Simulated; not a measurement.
# Al2CrN3: one candidate of a structure search, part 2 of 3

Aim: relax a trial structure of Al2CrN3 and see where it ends.

DFT PBE, scalar-relativistic, plane waves, PAW. Earlier steps stand in the parts before.

### Step 4. Full relaxation

The end of the coarse run is made exact in the group found at a tolerance of 0.06 Å and reduced to its primitive cell.

File input.yaml:

```yaml
crystal:
  lattice:
    - [-1.4529002769, 1.4529002769, 6.1664656497]
    - [1.4529002769, -1.4529002769, 6.1664656497]
    - [1.4529002769, 1.4529002769, -6.1664656497]
  atoms:
    - { symbol: Al, position: [0.6664171363, 0.6664171363, 0.0] }
    - { symbol: Al, position: [0.3335828637, 0.3335828637, 0.0] }
    - { symbol: Cr, position: [0.0, 0.0, 0.0], spin: 2.49 }
    - { symbol: "N", position: [0.1686201725, 0.1686201725, 0.0] }
    - { symbol: "N", position: [0.8313798275, 0.8313798275, 0.0] }
    - { symbol: "N", position: [0.5, 0.5, 0.0] }
basis:
  ecutwfc: 420
kpoints:
  mp_grid: { grid: [18, 18, 18] }
hamiltonian:
  xc: pbe
scf:
  occupations: { method: gaussian, width: 0.1 }
output:
  forces: true
  stress: true
  eigenvalues: true
  populations: true
  write_density: true
  write_potential: true
  elf: true
  volumetric_format: npy
magnetization:
  spin_polarized: true
relax:
  adjacent_minimum: "off"
  f_tol: 0.01
  max_steps: 80
  cell: { stress_tol: 0.05 }
```

Run with:

```sh
> dft run input.yaml --threads 1 --pin off --max-ram 2560MiB --backend cpu --events-out ev --progress --plain --runs-dir out
```

Standard output:

```text
Warning: RAYON_NUM_THREADS=1 ignored (pool sized by the plan → 1); use --threads N
basis.fft_grid_basis auto: the FFT boxes are laid along the combinations [[1, -1, 0], [0, 1, 0], [1, 0, 1]] of the cell's own vectors, 4.109, 6.500 and 2.906 Å long. The dense box has 30×45×20 points. Along the cell's own vectors, as sized, it would have 45×45×45, 3.38 times as many. Of the 16 symmetry operations that the crystal satisfies within crystal.symmetry.tolerance (time reversal apart; of a slab, those that keep its plane) the dense box along the cell's own vectors carries 16, and the one as laid loses 14 of those. basis.fft_grid_basis: typed keeps the cell's own vectors: state it where this run's energies or levels are differenced outside the engine with another run's, or held beside a run that keeps those vectors. Those combinations have planes normal to reciprocal vector 3, as the cell's own vectors have. Each planar average written beside output.write_density, output.write_potential has a row for each plane of the box: 20. The volumetric files lie along those combinations, not along the cell's own vectors: a cube or XSF file states them, and fields.json those of NumPy files.
Engine: dft, x86_64-unknown-linux-gnu
Pseudopotentials: kind: paw
Pseudopotential: Al, paw, valence charge 3, recommended cutoff 420 eV (normal), Al.paw
Pseudopotential: Cr, paw, valence charge 14, recommended cutoff 420 eV (normal), Cr.paw
Pseudopotential: N, paw, valence charge 5, recommended cutoff 420 eV (normal), N.paw
Functional definition: PBE
  parameter kappa = 0.804
  parameter beta = 0.06672455060314922
  exchange = pbe_x(kappa = kappa, mu = beta*pi^2/3)
  correlation = pbe_c(beta = beta)
Crystal: 6 atoms, lattice volume = 52.068 Å³
Basis set: ecut = 420 eV, 1001 PW (Γ), FFT grids on a1−a2, a2, a1+a3, exchange–correlation on 60×90×40 points (8 copies of the dense FFT grid, shifted against one another)
Bands: 25, of which v1, the nominal top of the filled ones, is band 18 counted from 1 (17 counted from 0)
Symmetry: 16 space group operations
Space group: I4/mmm (ITA 139), of the structure as read, at distance tolerance 3.7e-5 Å
Magnetic group: BNS 139.531 (UNI 1191), of the structure as read, at distance tolerance 3.7e-5 Å
k-points: 480 of 5832
Non-local potential: Al, projectors of the file, l = 0: 2, l = 1: 2, l = 2: 1
Non-local potential: Cr, projectors of the file, l = 0: 3, l = 1: 2, l = 2: 3, l = 3: 1
Non-local potential: N, projectors of the file, l = 0: 2, l = 1: 2, l = 2: 1
PAW form: soft (Blöchl's): semilocal exchange-correlation on the pseudo side does not see the compensation charge
PAW one-centre angular grid: Al, 110 points (default); XC on 64 Gauss nodes
PAW one-centre angular grid: Cr, 590 points (default); XC on 64 Gauss nodes
PAW one-centre angular grid: N, 110 points (default); XC on 64 Gauss nodes
Initial density: superposition of atomic densities (chi_scale 0.1, normalization cell, long waves kept (reshape's long-wave potential 0.37 eV rms))
Starting moments: Σ|m| = 2.49 μB on 1 of 6 sites
Initial wavefunctions: pseudopotential atomic-orbital guess
Functional: x = pbe(κ = 0.804, μ = 0.2195149727645171), c = pbe(β = 0.06672455060314922)
SCF iter   1: F=—  HF=-5612.447497 eV  |F-HF|=—  |Δ(HF+E_count)|=         —  Δρ=6.11e-2 (↑6.11e-2 ↓6.01e-2)  dr2=7.79e0  dr2_m=2.46e-1  M=2.586 μB ∫|m|=2.626 μB  β_m=0.30  ethr=3.10e-3  ⟨swp⟩=5.9  Hψ=108409  notcnv=0
Mixer restart at iter 1: flushing history
preconditioner: auto → Kerker (q_TF=auto, 2.554 Å⁻¹)  [metal: Δε(μ)=0.001 eV  Ē_g=12.037 eV  σ=0.100 eV  W_gap=0.00  n_scr=12 (ndim 8)  ℏωp=26.7 eV  f_vac=0.000  D(μ)=1.90/eV (n_scr^D=12)]
spin=Collinear: Kerker preconditioning applied to the charge; magnetization (m = ρ↑ − ρ↓) channel mixes plain (no charge-response kernel on spin).
SCF iter   2: F=—  HF=-5611.013363 eV  |F-HF|=—  |Δ(HF+E_count)|=    1.43e0  Δρ=3.96e-2 (↑3.96e-2 ↓3.62e-2)  dr2=2.77e0  dr2_m=1.90e-1  M=2.658 μB ∫|m|=2.702 μB  β_m=0.50  ethr=3.10e-3  ⟨swp⟩=2.3  Hψ=46749  notcnv=0  defer=2373
SCF iter   3: F=—  HF=-5610.249496 eV  |F-HF|=—  |Δ(HF+E_count)|=   7.64e-1  Δρ=1.62e-2 (↑1.62e-2 ↓1.45e-2)  dr2=4.68e-1  dr2_m=3.85e-2  M=2.765 μB ∫|m|=2.815 μB  β_m=0.68  ethr=3.10e-3  ⟨swp⟩=2.3  Hψ=44421  notcnv=0  defer=2374
SCF iter   4: F=—  HF=-5610.170069 eV  |F-HF|=—  |Δ(HF+E_count)|=   7.94e-2  Δρ=7.54e-3 (↑7.54e-3 ↓3.75e-3)  dr2=1.13e-1  dr2_m=8.84e-3  M=2.859 μB ∫|m|=2.918 μB  β_m=0.73  ethr=1.34e-3  ⟨swp⟩=2.1  Hψ=31684  notcnv=0  defer=2330
SCF iter   5: F=—  HF=-5610.145924 eV  |F-HF|=—  |Δ(HF+E_count)|=         —  Δρ=2.41e-3 (↑2.41e-3 ↓2.05e-3)  dr2=1.55e-2  dr2_m=4.16e-4  M=2.874 μB ∫|m|=2.948 μB  β_m=0.73  ethr=3.24e-4  ⟨swp⟩=2.6  Hψ=39894  notcnv=0  defer=2278
Mixer restart at iter 5: flushing history
SCF iter   6: F=—  HF=-5610.147846 eV  |F-HF|=—  |Δ(HF+E_count)|=   1.92e-3  Δρ=1.11e-3 (↑1.11e-3 ↓1.01e-3)  dr2=4.85e-3  dr2_m=1.91e-4  M=2.877 μB ∫|m|=2.954 μB  β_m=0.85  ethr=4.42e-5  ⟨swp⟩=2.6  Hψ=40446  notcnv=0  defer=2245
SCF iter   7: F=—  HF=-5610.147674 eV  |F-HF|=—  |Δ(HF+E_count)|=   1.72e-4  Δρ=1.14e-3 (↑1.14e-3 ↓7.50e-4)  dr2=2.31e-3  dr2_m=4.35e-5  M=2.875 μB ∫|m|=2.954 μB  β_m=0.76  ethr=1.39e-5  ⟨swp⟩=1.9  Hψ=30043  notcnv=0  defer=2249
SCF iter   8: F=—  HF=-5610.147255 eV  |F-HF|=—  |Δ(HF+E_count)|=   4.19e-4  Δρ=4.16e-4 (↑4.16e-4 ↓2.65e-4)  dr2=1.56e-4  dr2_m=1.08e-5  M=2.876 μB ∫|m|=2.958 μB  β_m=0.82  ethr=6.61e-6  ⟨swp⟩=2.0  Hψ=41982  notcnv=0  defer=2240
SCF iter   9: F=—  HF=-5610.147289 eV  |F-HF|=—  |Δ(HF+E_count)|=   3.47e-5  Δρ=1.43e-4 (↑1.43e-4 ↓1.25e-4)  dr2=4.68e-5  dr2_m=5.55e-7  M=2.876 μB ∫|m|=2.958 μB  β_m=0.91  ethr=4.47e-7  ⟨swp⟩=2.5  Hψ=39472  notcnv=0  defer=2227
SCF iter  10: F=—  HF=-5610.147123 eV  |F-HF|=—  |Δ(HF+E_count)|=   1.67e-4  Δρ=6.24e-5 (↑4.81e-5 ↓6.24e-5)  dr2=1.25e-5  dr2_m=1.01e-7  M=2.876 μB ∫|m|=2.957 μB  β_m=0.94  ethr=1.34e-7  ⟨swp⟩=2.3  Hψ=35108  notcnv=0  defer=2227
SCF iter  11: F=—  HF=-5610.147121 eV  |F-HF|=—  |Δ(HF+E_count)|=   1.99e-6  Δρ=3.37e-5 (↑3.37e-5 ↓1.38e-5)  dr2=5.14e-7  dr2_m=1.25e-7  M=2.876 μB ∫|m|=2.957 μB  β_m=0.97  ethr=3.58e-8  ⟨swp⟩=2.3  Hψ=32593  notcnv=0  defer=2227
SCF iter  12: F=—  HF=-5610.147121 eV  |F-HF|=—  |Δ(HF+E_count)|=   6.56e-8  Δρ=1.03e-5 (↑1.03e-5 ↓6.46e-6)  dr2=1.37e-7  dr2_m=2.14e-9  M=2.876 μB ∫|m|=2.957 μB  β_m=0.89  ethr=1.47e-9  ⟨swp⟩=2.0  Hψ=39190  notcnv=0  defer=2227
SCF iter  13: F=—  HF=-5610.147121 eV  |F-HF|=—  |Δ(HF+E_count)|=   1.64e-8  Δρ=1.10e-6 (↑1.10e-6 ↓9.48e-7)  dr2=9.80e-10  dr2_m=2.12e-10  M=2.876 μB ∫|m|=2.957 μB  β_m=0.94  ethr=3.90e-10  ⟨swp⟩=2.0  Hψ=34635  notcnv=0  defer=2227
SCF iter  14: F=-5610.147121 eV  HF=-5610.147121 eV  |F-HF|=8.91e-11  |Δ(HF+E_count)|=  3.44e-10  Δρ=4.89e-7 (↑4.89e-7 ↓2.69e-7)  dr2=1.71e-10  dr2_m=2.26e-11  M=2.876 μB ∫|m|=2.957 μB  ethr=2.80e-12  ⟨swp⟩=10.4  Hψ=138366  notcnv=0
SCF 1 converged in 14 iterations: F = -5610.147121 eV  dr2 = 1.71e-10
relax step   1: F+E_penalty+E_count = -5610.14712071 eV  Δ(F+E_penalty+E_count) = +0.000e0 eV  max|allowed force component| = 9.011e-3 eV/Å  Δτ_max = 0.0000 Å  P = +0.296 GPa  Ω = 52.068 Å³  (14 SCF iters, dr2 threshold 1.00e-7 eV, accepted)
[... 15 lines left out ...]
relax step   2: F+E_penalty+E_count = -5610.14705919 eV  Δ(F+E_penalty+E_count) = +6.152e-5 eV  max|allowed force component| = 5.786e-3 eV/Å  Δτ_max = 0.0002 Å  P = +0.136 GPa  Ω = 52.100 Å³  energy of the carried Pulay correction = -1.138e-4 eV  (7 SCF iters, dr2 threshold 3.14e-7 eV, accepted)
[... 12 lines left out ...]
relax step   3: F+E_penalty+E_count = -5610.14697798 eV  Δ(F+E_penalty+E_count) = +8.122e-5 eV  max|allowed force component| = 1.453e-3 eV/Å  Δτ_max = 0.0003 Å  P = -0.008 GPa  Ω = 52.130 Å³  energy of the carried Pulay correction = -2.164e-4 eV  (7 SCF iters, dr2 threshold 8.37e-8 eV, accepted)
[... 12 lines left out ...]
relax step   4: F+E_penalty+E_count = -5610.14719209 eV  Δ(F+E_penalty+E_count) = -2.141e-4 eV  max|allowed force component| = 1.438e-3 eV/Å  Δτ_max = 0.0000 Å  P = -0.001 GPa  Ω = 52.130 Å³  stress off target by 3.80e-2 GPa  SCF on the basis re-selected at this cell (its energy is not comparable with the rows above)  (7 SCF iters)
basis re-selected at this cell: Δ(F+E_penalty+E_count) = -2.141e-4 eV, ΔP = +0.006 GPa vs the last step (what re-selecting the basis moved, of the pressure what is left beyond the Pulay correction that the steps carried, after the strain that the cell walked since its last selection, with what the two solves' SCF thresholds leave and, on support functions, any second-order correction that the steps lacked; it is no measure of the basis error at this ecutwfc). This SCF's stress stands 3.80e-2 GPa from its target on what of the cell is left free (relax.cell.stress_tol is 5.00e-2 GPa) and its largest allowed force component is 1.44e-3 eV/Å (relax.f_tol is 1.00e-2 eV/Å): within both
SCF converged after 7 iterations
Magnetization: 2.8773 μB (18.9387 up, 16.0613 down)
Absolute magnetization: 2.9614 μB (∫|ρ↑−ρ↓|, with the PAW one-centre terms)
Spin contamination: 0.0213 ħ² per cell (⟨S²⟩ above its minimum at these occupations)
Per-site moments (μB) at R_I (Å): [(0.006616364914728724, 0.8389400447792519), (0.006616364914728673, 0.8389400447792515), (2.2871368530632337, 0.8480226959869793), (0.01976362043075774, 0.8389400447792515), (0.019763620430757675, 0.8389400447792519), (0.036137982513642954, 0.8468996493362315)]
Free energy (F): -5610.147192 eV
Harris-Foulkes:  -5610.147192 eV  (|F-HF|=5.46e-12)
Internal energy: -5610.139686 eV  (E = F + TS)
E sigma→0 (E₀):  -5610.143439 eV
Entropy (-TS):   -0.007506 eV (-1.251 meV/atom)
Fermi energy:    13.679789 eV
--- Per-component energies (eV) ---
  E_band       = -105.307074
  E_kinetic    = 795.887560
  E_local      = -2600.070606  (includes V_loc(G=0)·N_el)
  E_nonlocal   = 234.834549
  E_hartree    = 1120.998240
  E_xc         = -404.945869
  E_vxc        = -472.855196  (∫ρ·V_xc dr)
  E_paw        = -2512.875957  (= ΣΔE_a)
  E_vpaw       = -305.100459  (= ΣTr[D̂ρ^β])
  E_aug_tail   = 0.000551  (compensation charges beyond the density's cutoff)
  E_ewald      = -2243.968154
  E_smearing   = -0.007506  (= −TS)
  E_closure    = -0.000000  (closes the sum)
  Σ components = -5610.147192   (vs F -5610.147192, Δ=0.00e0)
--- Forces (eV/Å), atoms counted from 1 ---
  atom   1  Al     0.00000000     0.00000000     0.00143793
  atom   2  Al    -0.00000000     0.00000000    -0.00143793
  atom   3  Cr    -0.00000000    -0.00000000     0.00000000
  atom   4  N      0.00000000     0.00000000    -0.00025011
  atom   5  N     -0.00000000    -0.00000000     0.00025011
  atom   6  N     -0.00000000     0.00000000     0.00000000
  max |Σ_I F_I| component: 3.47e-18 eV/Å
--- Stress (GPa, compression-positive) ---
        0.016832      -0.000000       0.000000
       -0.000000       0.016832      -0.000000
        0.000000      -0.000000      -0.038047
  P = ⅓ Tr σ = -0.0015 GPa (-0.015 kbar)
--- Band table (eV; the first three rows and the last of 960) ---
  k-point 0 ↑: bands = ["-59.2983", "-30.7100", "-30.5933", "-30.5933", "-4.4450", "-2.1821", "-1.8826", "6.6487", "7.3163", "9.7948", "9.7948", "10.3580", "10.8077", "10.8077", "12.3889", "12.4198", "12.4198", "12.8411", "12.8411", "13.1849", "14.9513", "17.4920", "18.6766", "18.6937", "21.7690"]
  k-point 1 ↑: bands = ["-59.2975", "-30.7091", "-30.5977", "-30.5972", "-4.3644", "-2.1225", "-1.8329", "6.6690", "7.1434", "9.5925", "9.9148", "9.9398", "10.4439", "11.1569", "11.8104", "12.0861", "12.4249", "12.7834", "13.0657", "13.7087", "15.1268", "17.8133", "18.9339", "19.0252", "21.9653"]
  k-point 2 ↑: bands = ["-59.2952", "-30.7066", "-30.6099", "-30.6082", "-4.1270", "-1.9569", "-1.6903", "6.7146", "6.7552", "9.0685", "9.3290", "9.6553", "10.2243", "10.9719", "11.3005", "11.6609", "12.6290", "12.6368", "13.3089", "14.1602", "15.6431", "18.5947", "19.5987", "19.9443", "22.4760"]
[... 1 line left out ...]
--- Relaxed structure (3 steps of the walk, 3 accepted, 1 SCFs on fresh bases) ---
  F+E_penalty+E_count = -5610.14719209 eV   max|allowed force component| = 1.438e-3 eV/Å   (the final SCF, on the basis selected at the relaxed cell)
  cell:  # Å, volume = 52.1295 Å³
    - [-1.4536790277151297, 1.4536790277151297, 6.1671844093324255]
    - [1.4536790277151297, -1.4536790277151297, 6.1671844093324255]
    - [1.4536790277151297, 1.4536790277151297, -6.1671844093324255]
  atoms:
    - { symbol: Al, position: [0.6664527864522837, 0.6664527864522837, 2.762883124594083e-35] }
    - { symbol: Al, position: [0.3335472135477163, 0.3335472135477163, 7.20821790090937e-36] }
    - { symbol: Cr, position: [-3.662964580239519e-22, -3.662964580239492e-22, -4.099275180037828e-37] }
    - { symbol: N, position: [0.1686588371865293, 0.1686588371865293, -1.2743535938635612e-35] }
    - { symbol: N, position: [0.8313411628134708, 0.8313411628134708, 1.5088435500554402e-35] }
    - { symbol: N, position: [0.5000000000000001, 0.5000000000000001, 1.4505881682345588e-35] }
--- Löwdin populations: 6 sites ---
  site symbol       q [e]    m [muB]
     0     Al      1.9832     0.0206
     1     Al      1.9832     0.0206
     2     Cr     13.0015     2.7168
     3      N      5.9698     0.0259
     4      N      5.9698     0.0259
     5      N      5.8526     0.0500
  spilling = 0.006854 (of n_electrons = 35.000000)
```

Run time: 17 min. Hardware: 1 thread of Intel Xeon at 2.50GHz (Skylake/Cascade Lake), shared host; peak memory 1.1 GiB.

The steps of the relaxation:

| step | E - E(step 1) (eV/cell) | largest force component (eV/Å) | pressure (GPa) | volume (Å³) |
| --- | --- | --- | --- | --- |
| 1 | 0.0000 | 0.0090 | 0.30 | 52.07 |
| 2 | 0.0001 | 0.0058 | 0.14 | 52.10 |
| 3 | 0.0001 | 0.0015 | -0.01 | 52.13 |
| 4 | -0.0001 | 0.0014 | 0.00 | 52.13 |

Step 1 is the start. Step 4 repeats the geometry before it on a plane-wave basis chosen anew for that cell, so its energy need not be comparable with the rows above.

Lengths and angles in the start's conventional setting:

|  | before | after | change |
| --- | --- | --- | --- |
| a (Å) | 2.906 | 2.907 | +0.1 % |
| b (Å) | 2.906 | 2.907 | +0.1 % |
| c (Å) | 12.333 | 12.334 | 0.0 % |
| volume (Å³/atom) | 8.68 | 8.69 | +0.1 % |
| shortest distance (Å) | 2.034 | 2.034 | 0.0 % |
| space group (0.01 Å) | I4/mmm | I4/mmm | same |

The run keeps the 16 symmetry operations of the start, so it could not have lowered the symmetry.

By site:

| atom | moment in the atom's sphere (μB) | Löwdin electrons |
| --- | --- | --- |
| Al1 | 0.01 | 1.98 |
| Al2 | 0.01 | 1.98 |
| Cr3 | 2.29 | 13.00 |
| N4 | 0.02 | 5.97 |
| N5 | 0.02 | 5.97 |
| N6 | 0.04 | 5.85 |

The Löwdin counts miss 0.24 of the 35 electrons, which the atomic orbitals do not span, so they are no charges.

Axes a, b and c in the maps are those of this run's conventional cell (a, b, c = 2.907, 2.907, 12.334 Å).

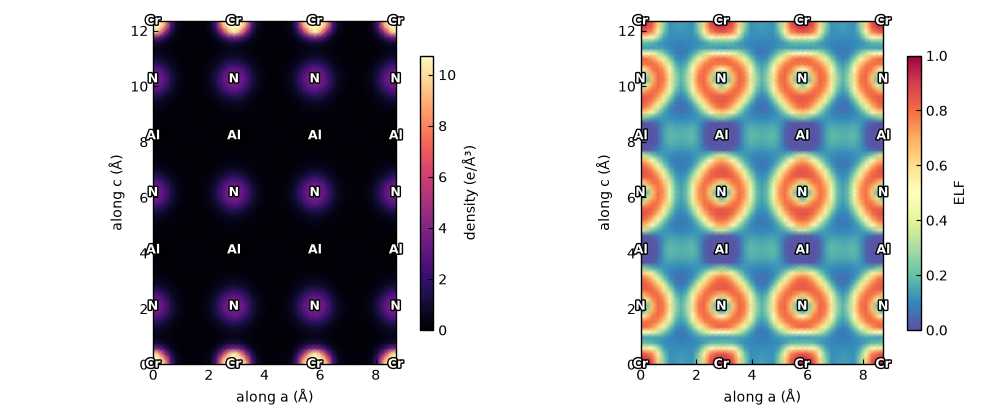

Density (left) and ELF (right) in a lattice plane of the grid's cell (edges 2.91 and 12.33 Å, at 0.000 of the third edge), which holds Al and Cr and N. Only atoms in the plane are labelled; the density scale stops at 10.75 e/Å³. Both are smooth fields of the valence electrons: close to the nuclei they are not physical.

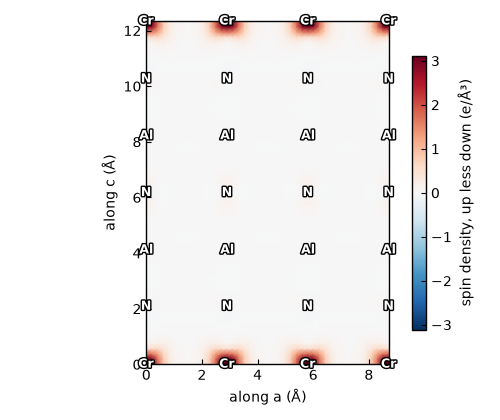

Spin density in a lattice plane of the grid's cell (edges 2.91 and 12.33 Å, at 0.000 of the third edge), which holds Al and Cr and N.

The highest ELF values outside the cores: 0.85 on the N–Al line, 0.8 Å from N; 0.85 in the shell around N, 0.7 Å from N.

[end of part 2 of 3]
